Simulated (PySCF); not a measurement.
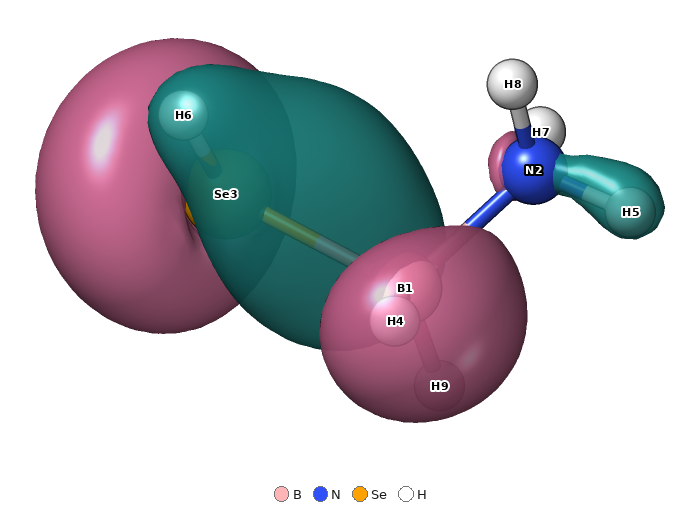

BH6NSe (SMILES [NH3+][BH2-][SeH]). The HOMO−1 at ±0.1 Å⁻³ᐟ² (teal and pink are the two phases), seen at a tilt.

Geometry: PBE0-D4/def2-SVP.

Computed with PySCF, Gaussian-basis quantum chemistry of an isolated molecule with PySCF, energy and nuclear gradient, functional PBE0.

The calculation's input:

```
# [NH3+][BH2-][SeH]
import pyscf.grad
from pyscf import gto, dft

molecule = gto.M(
    atom='start.xyz',
    basis='def2-tzvpd',
    max_memory=3720,
    verbose=3,
)

mf = dft.RKS(molecule, xc='pbe0')
mf = mf.density_fit(auxbasis='def2-universal-jkfit')
mf.conv_tol = 1e-09
mf.max_cycle = 100
mf.grids.level = 3
mf.kernel()
if not mf.converged:
    mf = mf.newton().run(mf.mo_coeff, mf.mo_occ)

e_tot = mf.e_tot
print('E(%s) = %.9f' % ('PBE0', e_tot))
grad = mf.Gradients().kernel()
mf.analyze()
```

Command:

```sh
OMP_NUM_THREADS=2 python input.py
```

**Where does this orbital lie, and at what energy?**

Its weight (Hirshfeld) is mainly on Se3 (about 65 %), B1 (about 20 %) and H4 (about 10 %). Its energy is −7.59 eV.

Cost: the PySCF run behind this (9 atoms in its input) took 14 s of wall time on 2 threads of AMD EPYC 9B14 (Zen 4). The host was shared, so the time is rough.
